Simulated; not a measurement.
```xyz
9

Cl   -1.7142   -2.0533    1.0093
Si   -0.0053   -0.8735    0.8997
Se    1.5207   -2.1351   -0.2267
O    -0.7383    0.2491   -0.6451
C    -0.7324    1.4611   -0.4021
O     0.3496    0.2594    1.9119
H     2.6142   -1.2293    0.2128
H    -1.1013    2.1629   -1.1862
H    -0.3514    1.8027    0.5958
```

Theory: RKS PBE/def2-SVP.

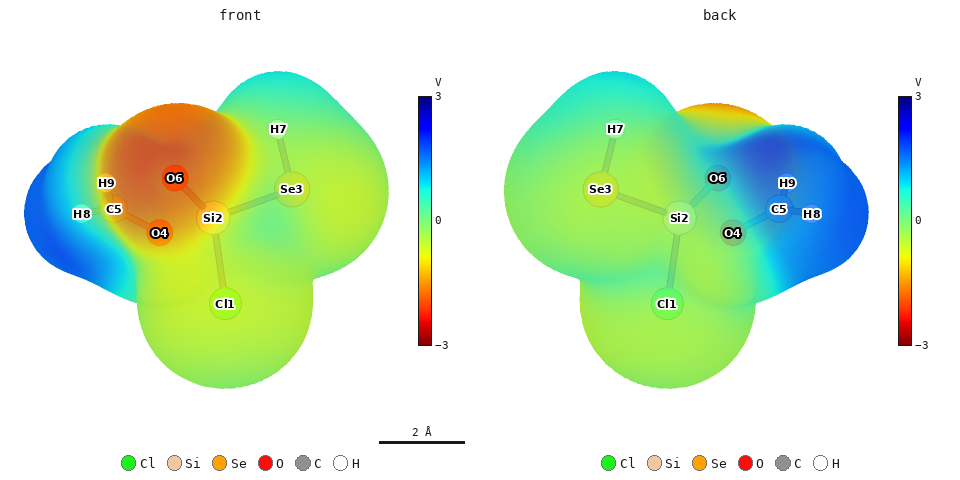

CH₃ClO₂SeSi. The electrostatic potential painted on the density surface at 0.001 e/bohr³, seen from the front and from behind; red is negative and blue positive.

Where is the surface potential most negative and most positive?

The most negative region (about −2.0 V, or −46 kcal/mol for a unit charge) lies over O6, the most positive (about +1.8 V, or +42 kcal/mol for a unit charge) over the π face of C5. O6 is a likely acceptor of a hydrogen bond.

The PBE/def2-SVP relaxation behind this (9 atoms in its input) needed 2.7 min on 2 threads of Arm Neoverse V1, with a peak memory of 0.19 GiB. The host was shared, and the program was a development build.
